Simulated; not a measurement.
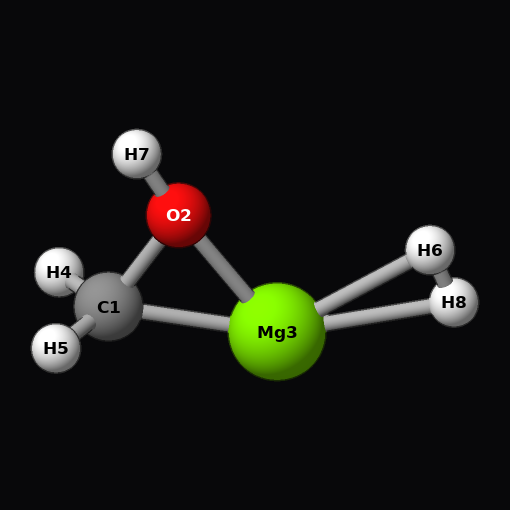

The questions are on Mulliken charges. The species has charge +1 and is a spin singlet. The geometry was computed by an optimisation with PBE0-D4/def2-TZVP. No frequency run is at hand to confirm it as a minimum. Method: RKS PBE0-D4/def2-TZVP.

Which atom carries the highest charge (most positive or least negative)?

Answer. Mg3 (0.89 e).

And the lowest?

Answer. O2 (−0.45 e).

Give the Mulliken charges atom by atom.

| atom | value (e) |
| --- | --- |
| C1 | −0.38 |
| O2 | −0.45 |
| Mg3 | 0.89 |
| H4 | 0.19 |
| H5 | 0.19 |
| H6 | 0.11 |
| H7 | 0.35 |
| H8 | 0.10 |

Mulliken values depend strongly on the basis set and can even reverse the polarity of a bond.

The PBE0-D4/def2-TZVP run behind this (8 atoms in its input) took 17 s (wall time) on 2 threads of Intel Xeon Platinum 8488C. The host was shared with other jobs. The program was a development build.
